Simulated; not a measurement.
# Structure: 1T-SnSSe monolayer

1T-SnSSe monolayer; a = 3.745 Å in the plane. This is the relaxed structure, by PBE with D3(BJ) dispersion.

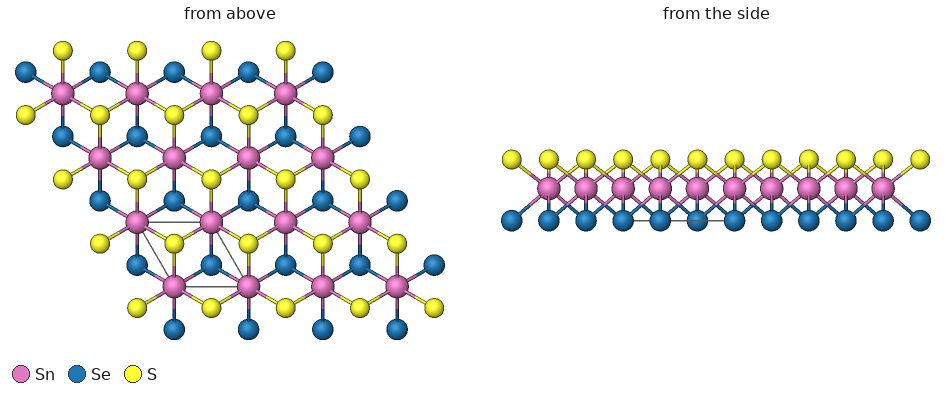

From bottom to top the planes hold Se, Sn, S, and the layer measures 3.08 Å from the lowest to the highest nuclei. Each Sn has three Se and three S neighbours, 2.61–2.70 Å away, at the corners of an octahedron. Seen from above, the upper and lower neighbours of Sn show at different places, turned by about 60°, which tells the octahedron from a prism.

The run (cell relaxation, PBE-D3(BJ), SnSeS, 3 atoms, k-mesh 12×12×1, cutoff 420 eV) took 88 s on 2 threads of Arm Neoverse V1, shared host.
